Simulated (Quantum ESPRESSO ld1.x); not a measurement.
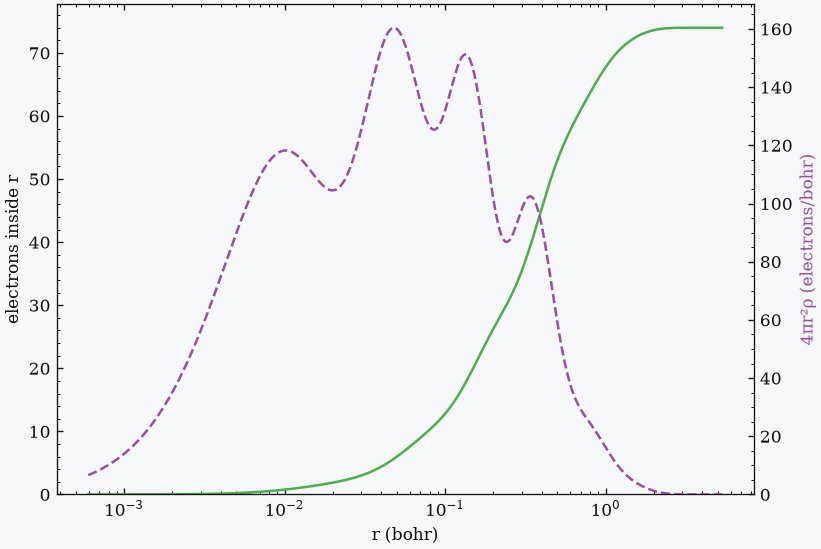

The polonium ion Po¹⁰⁺ in the configuration [Xe] 4f14 5d4 6s2 (high spin). Computed with Quantum ESPRESSO ld1.x 7.5: scalar-relativistic Kohn-Sham, LDA (Slater exchange, VWN5 correlation), spin-polarised, spherical densities, point nucleus.

The plot shows the number of electrons inside radius r (solid) and the radial density 4πr²ρ (dashed).

What does the plot show?

Answer. The count levels off at 74 electrons. Half of them lie within 0.316 bohr, 90 % within 0.935 bohr and 99 % within 1.79 bohr. The radial density has minima at 0.0199, 0.0852 and 0.241 bohr, where the count stands at 1.9, 10.9 and 30.1; these part the shells that the density resolves.

Time and hardware: the calculation behind this took 1.6 s of wall time on one thread (processor not recorded).
